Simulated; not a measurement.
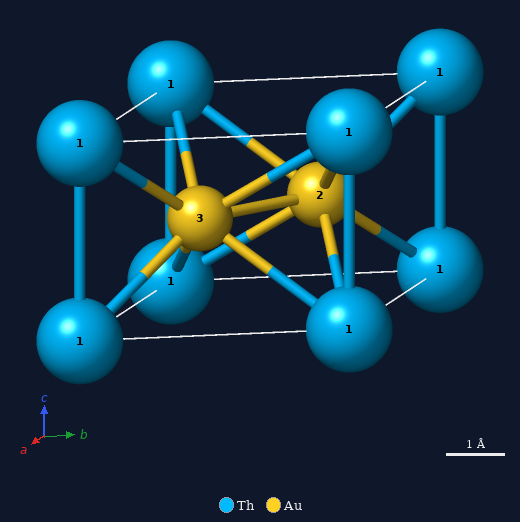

Fig. 1: The structure as given in the input (ball-and-stick view of the cell of the calculation, seen slightly off an axis; atoms are numbered from 1 in the order of the input).

**ThAu2: geometry relaxation**

ThAu2 (P6/mmm, 3 atoms in the cell), computed with DFT PBEsol, scalar-relativistic, plane waves, PAW, no spin polarisation.

It belongs to a series of runs on one base structure; here: volume 23.157 Å³/atom. Figures and captions count atoms from 1; the log counts them from 0 in places.

## Input file
```yaml
crystal:
  lattice:
    - [4.766916306, 0.0, 0.0]
    - [-2.383458153, 4.1282706187, 0.0]
    - [0.0, 0.0, 3.5301882124]
  atoms:
    - { symbol: Th, position: [0.0, 0.0, 0.0] }
    - { symbol: Au, position: [0.3333333333, 0.6666666667, 0.5] }
    - { symbol: Au, position: [0.6666666667, 0.3333333333, 0.5] }
basis:
  ecutwfc: 420
  ecutrho_ratio: 4
kpoints:
  mp_grid: { grid: [6, 6, 4] }
hamiltonian:
  xc: pbesol
scf:
  occupations: { method: gaussian, width: 0.05 }
output:
  forces: true
  stress: true
  eigenvalues: true
relax:
  f_tol: 0.04
  max_steps: 40
  cell: { stress_tol: 0.4, fix: [volume] }
```

Hardware: 4 threads of Arm Neoverse V2, 24 GiB of memory available, shared host.

Command:
```bash
dft run input.yaml --threads 4 --pin off --max-ram 8192MiB --backend cpu --events-out ev --progress --plain --runs-dir out
```

## Log
```
Engine: dft, aarch64-unknown-linux-gnu
Pseudopotentials: kind: paw
Pseudopotential: Th, paw, valence charge 12, recommended cutoff 420 eV (normal), Th.paw
Pseudopotential: Au, paw, valence charge 19, recommended cutoff 420 eV (normal), Au.paw
Functional definition: PBEsol
  exchange = pbesol_x
  correlation = pbesol_c
Crystal: 3 atoms, lattice volume = 69.471 Å³
Basis set: ecut = 420 eV, 1325 PW (Γ), exchange–correlation on 64×64×48 points (8 copies of the dense FFT grid, shifted against one another)
Bands: 30, of which v1, the nominal top of the filled ones, is band 25 counted from 1 (24 counted from 0)
Symmetry: 24 space group operations
Space group: P6/mmm (ITA 191), of the structure as read, at distance tolerance 4.1e-5 Å
k-points: 21 of 144
Non-local potential: Th, projectors of the file, l = 0: 3, l = 1: 2, l = 2: 2, l = 3: 3
Non-local potential: Au, projectors of the file, l = 0: 3, l = 1: 2, l = 2: 2, l = 3: 1
PAW form: soft (Blöchl's): semilocal exchange-correlation on the pseudo side does not see the compensation charge
PAW frozen core: Th, regenerated for the run's functional, and the local potential with it (the file was generated under x = pbe(κ = 0.804, μ = 0.2195149727645171), c = pbe(β = 0.06672455060314922))
PAW frozen core: Au, regenerated for the run's functional, and the local potential with it (the file was generated under x = pbe(κ = 0.804, μ = 0.2195149727645171), c = pbe(β = 0.06672455060314922))
PAW one-centre angular grid: Th, 590 points (default); XC on 64 Gauss nodes
PAW one-centre angular grid: Au, 590 points (default); XC on 64 Gauss nodes
Initial density: superposition of atomic densities (neutral atoms: chi_scale 0, normalization atom), corrected by the library's trained network
Initial wavefunctions: pseudopotential atomic-orbital guess
Functional: x = pbesol(κ = 0.804, μ = 0.12345679012345678), c = pbesol(β = 0.046)
SCF iter   1: F=—  HF=-39072.466865 eV  |F-HF|=—  |Δ(HF+E_count)|=         —  Δρ=4.90e-3  dr2=1.95e-2  ethr=1.77e-3  ⟨swp⟩=4.2  Hψ=2076  notcnv=0
preconditioner: auto → Kerker (q_TF=auto, 2.583 Å⁻¹)  [metal: Δε(μ)=0.050 eV  Ē_g=8.166 eV  σ=0.050 eV  W_gap=0.49  n_scr=20 (ndim 8)  ℏωp=25.2 eV  f_vac=0.000  D(μ)=4.32/eV (n_scr^D=44)]
SCF iter   2: F=—  HF=-39072.465325 eV  |F-HF|=—  |Δ(HF+E_count)|=   1.54e-3  Δρ=2.32e-3  dr2=4.06e-3  ethr=3.90e-5  ⟨swp⟩=2.0  Hψ=1143  notcnv=0  defer=11
preconditioner: auto → Resta (q_TF=auto, 2.583 Å⁻¹)  ε∞=10.5  [insulator: Δε(μ)=0.059 eV  Ē_g=8.174 eV  σ=0.050 eV  W_gap=0.57  n_scr=20 (ndim 8)  ℏωp=25.2 eV  f_vac=0.000  D(μ)=3.72/eV (n_scr^D=32)  ε∞_Penn≈10.5]
SCF iter   3: F=—  HF=-39072.464308 eV  |F-HF|=—  |Δ(HF+E_count)|=   1.02e-3  Δρ=7.01e-4  dr2=4.24e-4  ethr=8.12e-6  ⟨swp⟩=2.0  Hψ=1047  notcnv=0  defer=11
SCF iter   4: F=—  HF=-39072.464234 eV  |F-HF|=—  |Δ(HF+E_count)|=   7.38e-5  Δρ=1.91e-4  dr2=2.75e-5  ethr=8.48e-7  ⟨swp⟩=2.0  Hψ=852  notcnv=0  defer=11
SCF iter   5: F=—  HF=-39072.464225 eV  |F-HF|=—  |Δ(HF+E_count)|=   9.79e-6  Δρ=3.42e-5  dr2=1.04e-6  ethr=5.49e-8  ⟨swp⟩=2.1  Hψ=899  notcnv=0  defer=11
SCF iter   6: F=-39072.464224 eV  HF=-39072.464225 eV  |F-HF|=1.80e-8  |Δ(HF+E_count)|=   1.43e-8  Δρ=8.88e-6  dr2=6.67e-8  ethr=2.00e-10  ⟨swp⟩=7.9  Hψ=2976  notcnv=0
SCF 1 converged in 6 iterations: F = -39072.464224 eV  dr2 = 6.67e-8
  greatest PAW one-centre occupation: 1.001 electrons in one spin orbital (limit 2), on the Au atom at site 2 (counted from 0), in its partial waves of l = 0
relax step   1: F+E_penalty+E_count = -39072.46422448 eV  Δ(F+E_penalty+E_count) = +0.000e0 eV  max|allowed force component| = 1.407e-17 eV/Å  Δτ_max = 0.0000 Å  P = -5.104 GPa  Ω = 69.471 Å³  fix = [volume]  reactions: volume -5.104 GPa  (6 SCF iters, dr2 threshold 1.00e-7 eV, accepted)
Basis set: ecut = 420 eV, 1307 PW (Γ), exchange–correlation on 64×64×48 points (8 copies of the dense FFT grid, shifted against one another)
Initial density: handed on by an earlier stage of this run
Initial wavefunctions: those handed on with the density
iter 1 solved again at ethr=7.13e-6 eV; its pass at ethr=3.10e-3 eV (dr2=3.57e-3 eV) is discarded
SCF iter   1: F=—  HF=-39072.468243 eV  |F-HF|=—  |Δ(HF+E_count)|=         —  Δρ=2.10e-3  dr2=3.56e-3  ethr=7.13e-6  ⟨swp⟩=1.9  Hψ=3680  notcnv=0
preconditioner: auto → Resta (q_TF=auto, 2.583 Å⁻¹)  ε∞=10.6  [insulator: Δε(μ)=0.061 eV  Ē_g=8.121 eV  σ=0.050 eV  W_gap=0.55  n_scr=20 (ndim 8)  ℏωp=25.2 eV  f_vac=0.000  D(μ)=1.77/eV (n_scr^D=8)  ε∞_Penn≈10.6]
SCF iter   2: F=—  HF=-39072.467545 eV  |F-HF|=—  |Δ(HF+E_count)|=   6.98e-4  Δρ=1.23e-3  dr2=1.26e-3  ethr=7.11e-6  ⟨swp⟩=1.3  Hψ=637  notcnv=0
SCF iter   3: F=—  HF=-39072.467181 eV  |F-HF|=—  |Δ(HF+E_count)|=   3.64e-4  Δρ=1.34e-4  dr2=9.90e-6  ethr=2.53e-6  ⟨swp⟩=2.0  Hψ=944  notcnv=0
SCF iter   4: F=—  HF=-39072.467168 eV  |F-HF|=—  |Δ(HF+E_count)|=   1.27e-5  Δρ=5.15e-5  dr2=2.10e-6  ethr=1.98e-8  ⟨swp⟩=2.0  Hψ=944  notcnv=0
SCF iter   5: F=-39072.467168 eV  HF=-39072.467168 eV  |F-HF|=3.42e-10  |Δ(HF+E_count)|=   3.67e-7  Δρ=1.13e-5  dr2=5.37e-8  ethr=6.00e-10  ⟨swp⟩=4.2  Hψ=2875  notcnv=0
SCF 2 converged in 5 iterations: F = -39072.467168 eV  dr2 = 5.37e-8
relax step   2: F+E_penalty+E_count = -39072.46716812 eV  Δ(F+E_penalty+E_count) = -2.944e-3 eV  max|allowed force component| = 6.939e-18 eV/Å  Δτ_max = 0.0000 Å  P = -5.752 GPa  Ω = 69.471 Å³  energy of the carried Pulay correction = -1.382e-5 eV  fix = [volume]  reactions: volume -5.752 GPa  (5 SCF iters, dr2 threshold 3.00e-7 eV, accepted)
iter 1 solved again at ethr=5.77e-7 eV; its pass at ethr=3.10e-3 eV (dr2=2.89e-4 eV) is discarded
SCF iter   1: F=—  HF=-39072.468326 eV  |F-HF|=—  |Δ(HF+E_count)|=         —  Δρ=6.57e-4  dr2=2.90e-4  ethr=5.77e-7  ⟨swp⟩=2.1  Hψ=3740  notcnv=0
preconditioner: auto → Resta (q_TF=auto, 2.583 Å⁻¹)  ε∞=10.6  [insulator: Δε(μ)=0.060 eV  Ē_g=8.138 eV  σ=0.050 eV  W_gap=0.55  n_scr=20 (ndim 8)  ℏωp=25.2 eV  f_vac=0.000  D(μ)=2.07/eV (n_scr^D=8)  ε∞_Penn≈10.6]
SCF iter   2: F=—  HF=-39072.468272 eV  |F-HF|=—  |Δ(HF+E_count)|=   5.49e-5  Δρ=3.71e-4  dr2=9.24e-5  ethr=5.77e-7  ⟨swp⟩=1.3  Hψ=636  notcnv=0
SCF iter   3: F=—  HF=-39072.468250 eV  |F-HF|=—  |Δ(HF+E_count)|=   2.18e-5  Δρ=3.60e-5  dr2=7.04e-7  ethr=1.85e-7  ⟨swp⟩=2.0  Hψ=919  notcnv=0
SCF iter   4: F=-39072.468250 eV  HF=-39072.468250 eV  |F-HF|=9.93e-8  |Δ(HF+E_count)|=   6.84e-8  Δρ=1.32e-5  dr2=1.40e-7  ethr=6.00e-10  ⟨swp⟩=6.5  Hψ=2658  notcnv=0
SCF 3 converged in 4 iterations: F = -39072.468250 eV  dr2 = 1.40e-7
relax step   3: F+E_penalty+E_count = -39072.46824974 eV  Δ(F+E_penalty+E_count) = -1.082e-3 eV  max|allowed force component| = 5.590e-18 eV/Å  Δτ_max = 0.0000 Å  P = -5.496 GPa  Ω = 69.471 Å³  energy of the carried Pulay correction = -8.599e-6 eV  fix = [volume]  reactions: volume -5.496 GPa  (4 SCF iters, dr2 threshold 3.00e-7 eV, accepted)
Basis set: ecut = 420 eV, 1307 PW (Γ), exchange–correlation on 72×72×48 points (8 copies of the dense FFT grid, shifted against one another)
Initial wavefunctions: pseudopotential atomic-orbital guess (no wavefunctions were taken with the density)
iter 1 solved again at ethr=3.16e-8 eV; its pass at ethr=3.10e-3 eV (dr2=1.58e-5 eV) is discarded
SCF iter   1: F=—  HF=-39072.468243 eV  |F-HF|=—  |Δ(HF+E_count)|=         —  Δρ=1.44e-4  dr2=4.65e-7  ethr=3.16e-8  ⟨swp⟩=4.3  Hψ=4161  notcnv=0
preconditioner: auto → Resta (q_TF=auto, 2.583 Å⁻¹)  ε∞=10.6  [insulator: Δε(μ)=0.061 eV  Ē_g=8.136 eV  σ=0.050 eV  W_gap=0.56  n_scr=20 (ndim 8)  ℏωp=25.2 eV  f_vac=0.000  D(μ)=1.95/eV (n_scr^D=8)  ε∞_Penn≈10.6]
SCF iter   2: F=—  HF=-39072.468255 eV  |F-HF|=—  |Δ(HF+E_count)|=   1.17e-5  Δρ=7.31e-5  dr2=9.70e-8  ethr=9.30e-10  ⟨swp⟩=2.4  Hψ=1019  notcnv=0
SCF iter   3: F=—  HF=-39072.468256 eV  |F-HF|=—  |Δ(HF+E_count)|=   1.66e-6  Δρ=1.05e-5  dr2=8.13e-9  ethr=1.94e-10  ⟨swp⟩=1.0  Hψ=630  notcnv=0
SCF iter   4: F=-39072.468256 eV  HF=-39072.468256 eV  |F-HF|=5.82e-11  |Δ(HF+E_count)|=   3.12e-8  Δρ=1.20e-6  dr2=6.83e-10  ethr=3.84e-12  ⟨swp⟩=6.3  Hψ=2581  notcnv=0
SCF 4 converged in 4 iterations: F = -39072.468256 eV  dr2 = 6.83e-10
relax step   4: F+E_penalty+E_count = -39072.46825628 eV  Δ(F+E_penalty+E_count) = -6.549e-6 eV  max|allowed force component| = 5.782e-18 eV/Å  Δτ_max = 0.0000 Å  P = -5.496 GPa  Ω = 69.471 Å³  fix = [volume]  reactions: volume -5.496 GPa  stress off target by 1.02e-1 GPa on what of the cell is left free  SCF on the basis re-selected at this cell (its energy is not comparable with the rows above)  (4 SCF iters)
```

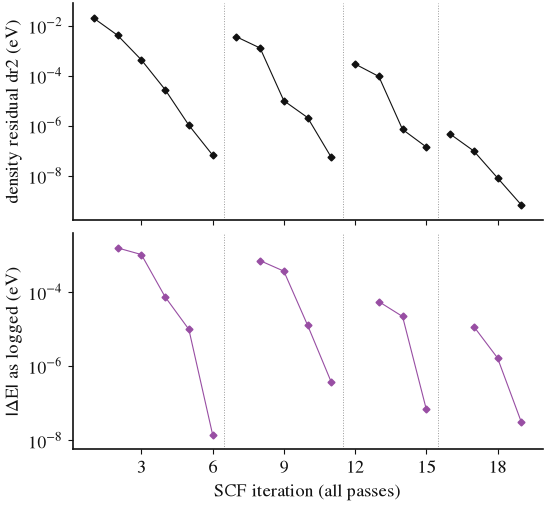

Fig. 2: Convergence of the self-consistent field: density residual dr2 and size of the energy change against the SCF iteration. The dotted lines part the SCF passes of the relaxation: geometry steps, rejected trials and re-solves on a re-selected basis. The passes take 6, 5, 4 and 4 iterations.

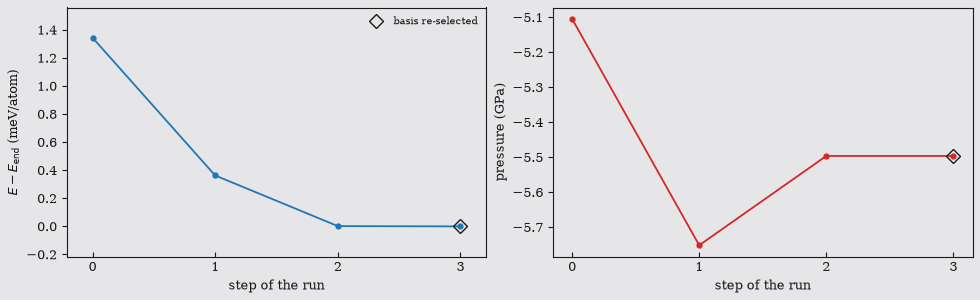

Fig. 3: Progress of the relaxation, step by step (the first geometry is step 0 here and step 1 in the log).

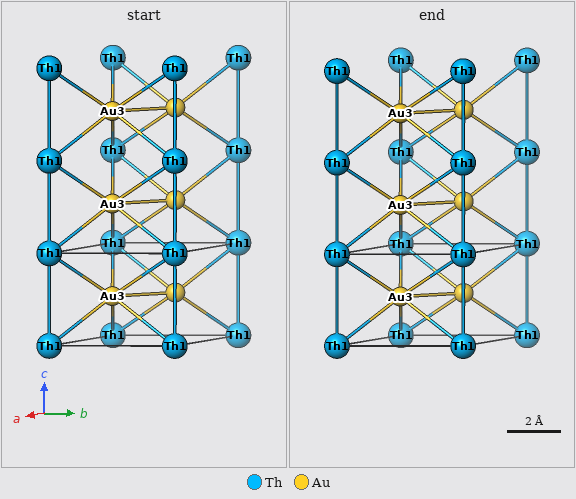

Fig. 4: Before (left) and after (right) the relaxation, at one scale (ball-and-stick view of the cell of the calculation, repeated 1 × 1 × 3, seen at an oblique angle). The energy falls by 1.3 meV per atom in 2 geometry steps. All forces vanish by symmetry, so only the cell relaxes. Pressure: −5.10 GPa at the start and −5.50 GPa at the end. No atom moves by more than 0.005 Å relative to the cell. The drawn cell changes at constant volume: a = b 4.767 → 4.790 Å (+0.5 %), c 3.530 → 3.496 Å (−1.0 %). Among the contacts that change: Th1–Th1 3.530 → 3.496 Å, Au2–Au3 2.752 → 2.766 Å. The space group stays P6/mmm (No. 191). A last SCF at the same geometry on a re-selected plane-wave basis shifts the energy by next to nothing (0.0 meV per atom). (Atoms are counted from 1 in the order of the input.)

```
basis re-selected at this cell: Δ(F+E_penalty+E_count) = -6.549e-6 eV, ΔP = -0.000 GPa vs the last step (what re-selecting the basis moved, of the pressure what is left beyond the Pulay correction that the steps carried, after the strain that the cell walked since its last selection, with what the two solves' SCF thresholds leave and, on support functions, any second-order correction that the steps lacked; it is no measure of the basis error at this ecutwfc). The dense FFT grid was sized anew with the basis: this SCF ran on 36×36×24 points, the steps before it on 32×32×24, so part of this shift can come from that change (see relax.cell in the input reference). This SCF's stress stands 1.02e-1 GPa from its target on what of the cell is left free (relax.cell.stress_tol is 4.00e-1 GPa) and its largest allowed force component is 5.78e-18 eV/Å (relax.f_tol is 4.00e-2 eV/Å): within both
SCF converged after 4 iterations
Free energy (F): -39072.468256 eV
Harris-Foulkes:  -39072.468256 eV  (|F-HF|=5.82e-11)
Internal energy: -39072.465823 eV  (E = F + TS)
E sigma→0 (E₀):  -39072.467039 eV
Entropy (-TS):   -0.002434 eV (-0.811 meV/atom)
Fermi energy:    17.303224 eV
--- Per-component energies (eV) ---
  E_band       = -541.696824
  E_kinetic    = 1432.081834
  E_local      = -4916.975240  (includes V_loc(G=0)·N_el)
  E_nonlocal   = 308.146119
  E_hartree    = 2067.614237
  E_xc         = -840.487932
  E_vxc        = -728.733301  (∫ρ·V_xc dr)
  E_paw        = -31002.125429  (= ΣΔE_a)
  E_vpaw       = -771.446992  (= ΣTr[D̂ρ^β])
  E_aug_tail   = 0.002693  (compensation charges beyond the density's cutoff)
  E_ewald      = -6121.478391
  E_core_change = 0.756287  (= ΣΔE_core)
  E_smearing   = -0.002434  (= −TS)
  E_closure    = 0.000000  (closes the sum)
  Σ components = -39072.468256   (vs F -39072.468256, Δ=0.00e0)
--- Forces (eV/Å), atoms counted from 1 ---
  atom   1  Th    -0.00000000     0.00000000     0.00000000
  atom   2  Au     0.00000000    -0.00000000     0.00000000
  atom   3  Au     0.00000000     0.00000000    -0.00000000
  max |Σ_I F_I| component: 1.16e-18 eV/Å
--- Stress (GPa, compression-positive) ---
       -5.445108       0.000000      -0.000000
        0.000000      -5.445108       0.000000
       -0.000000       0.000000      -5.598791
  P = ⅓ Tr σ = -5.4963 GPa (-54.963 kbar)
--- Band table (eV; the first three rows and the last of 21) ---
  k-point 0: bands = ["-88.6543", "-88.6429", "-40.0972", "-40.0972", "-39.9858", "-39.9697", "-39.9697", "-39.9611", "-22.6757", "-0.5360", "-0.5360", "0.2075", "9.2163", "11.4681", "12.3698", "12.3698", "12.5356", "12.5356", "12.7466", "12.8239", "12.8239", "13.5733", "13.5733", "16.6025", "16.6025", "17.0019", "18.1407", "18.8892", "18.8892", "19.3130"]
  k-point 1: bands = ["-88.6542", "-88.6428", "-40.0968", "-40.0968", "-39.9907", "-39.9694", "-39.9694", "-39.9657", "-22.6270", "-0.6508", "-0.4354", "-0.4354", "10.2527", "11.9259", "11.9259", "12.1095", "12.3446", "12.3446", "12.5102", "12.5102", "13.4617", "13.6367", "13.6367", "17.5272", "17.5272", "18.0863", "18.2828", "18.3798", "19.0636", "19.0636"]
  k-point 2: bands = ["-88.6542", "-88.6427", "-40.0964", "-40.0964", "-39.9956", "-39.9702", "-39.9691", "-39.9691", "-22.5775", "-1.3701", "-0.3312", "-0.3312", "11.2036", "11.5522", "11.5522", "11.9439", "11.9439", "12.5285", "12.5285", "13.6147", "13.6147", "14.2389", "14.3518", "14.6360", "18.1930", "18.1930", "18.4976", "18.9672", "19.4180", "19.4180"]
  k-point 20: bands = ["-88.6484", "-88.6484", "-40.1091", "-40.0329", "-40.0329", "-39.9829", "-39.9829", "-39.9563", "-22.5758", "-1.2994", "-0.4195", "-0.4195", "11.4250", "11.4803", "11.4803", "11.4998", "12.7413", "12.7413", "13.3010", "13.3010", "13.6410", "14.5415", "14.5415", "14.7134", "17.1025", "17.1025", "18.3990", "19.1668", "19.1668", "19.2198"]
--- Relaxed structure (3 steps of the walk, 3 accepted, 1 SCFs on fresh bases) ---
  F+E_penalty+E_count = -39072.46825628 eV   max|allowed force component| = 5.782e-18 eV/Å   (the final SCF, on the basis selected at the relaxed cell)
  cell:  # Å, volume = 69.4710 Å³
    - [4.790228863339985, -5.955417729553669e-34, 0.0]
    - [-2.3951144316699926, 4.1484598855938835, 0.0]
    - [0.0, 0.0, 3.4959111626951267]
  atoms:
    - { symbol: Th, position: [2.45389806593533e-35, -1.6198687947066479e-37, 0.0] }
    - { symbol: Au, position: [0.3333333333333333, 0.6666666666666666, 0.5] }
    - { symbol: Au, position: [0.6666666666666666, 0.3333333333333333, 0.5] }
```

## Trajectory as extended XYZ (Å, eV, eV/Å), 4 frames, from step=1 to step=4
```
3
Lattice="4.7669 0.0000 0.0000 -2.3835 4.1283 0.0000 0.0000 0.0000 3.5302" Properties=species:S:1:pos:R:3:forces:R:3 step=1 energy=-39072.46422 pressure_GPa=-5.10
Th    0.0000    0.0000    0.0000    0.0000   0.0000   0.0000
Au    0.0000    2.7522    1.7651    0.0000   0.0000   0.0000
Au    2.3835    1.3761    1.7651    0.0000   0.0000   0.0000
3
Lattice="4.8045 0.0000 0.0000 -2.4023 4.1609 0.0000 0.0000 0.0000 3.4751" Properties=species:S:1:pos:R:3:forces:R:3 step=2 energy=-39072.46717 pressure_GPa=-5.75
Th    0.0000    0.0000    0.0000    0.0000   0.0000   0.0000
Au    0.0000    2.7739    1.7376    0.0000   0.0000   0.0000
Au    2.4023    1.3870    1.7376    0.0000   0.0000   0.0000
3
Lattice="4.7902 0.0000 0.0000 -2.3951 4.1485 0.0000 0.0000 0.0000 3.4959" Properties=species:S:1:pos:R:3:forces:R:3 step=3 energy=-39072.46825 pressure_GPa=-5.50
Th    0.0000    0.0000    0.0000    0.0000   0.0000   0.0000
Au    0.0000    2.7656    1.7480    0.0000   0.0000   0.0000
Au    2.3951    1.3828    1.7480    0.0000   0.0000   0.0000
3
Lattice="4.7902 0.0000 0.0000 -2.3951 4.1485 0.0000 0.0000 0.0000 3.4959" Properties=species:S:1:pos:R:3:forces:R:3 step=4 energy=-39072.46826 pressure_GPa=-5.50
Th    0.0000    0.0000    0.0000    0.0000   0.0000   0.0000
Au    0.0000    2.7656    1.7480    0.0000   0.0000   0.0000
Au    2.3951    1.3828    1.7480    0.0000   0.0000   0.0000
```

## Results in brief

| quantity | value |
| --- | --- |
| outcome | converged |
| space group (tolerance 0.01 Å) | P6/mmm (191) |
| electrons treated | 50 |
| free energy | −39072.4683 eV |
| Fermi energy | 17.303 eV |
| gap on the k-point mesh | none (metallic) |
| pressure | −5.50 GPa |
| final volume | 69.47 Å³ |
| largest force (length of the vector) at the end | under 0.001 eV/Å |
| final cell | a = 4.790 Å, b = 4.790 Å, c = 3.496 Å, α = 90.00°, β = 90.00°, γ = 120.00° |
| wall time | 2.5 s (CPU time 8.4 s) |
| peak memory | 0.41 GiB |

## Notes

Spin–orbit coupling is left out, which matters for Au and Th. The cell is under a tension of 5.5 GPa at this level, so it is not at its equilibrium volume.
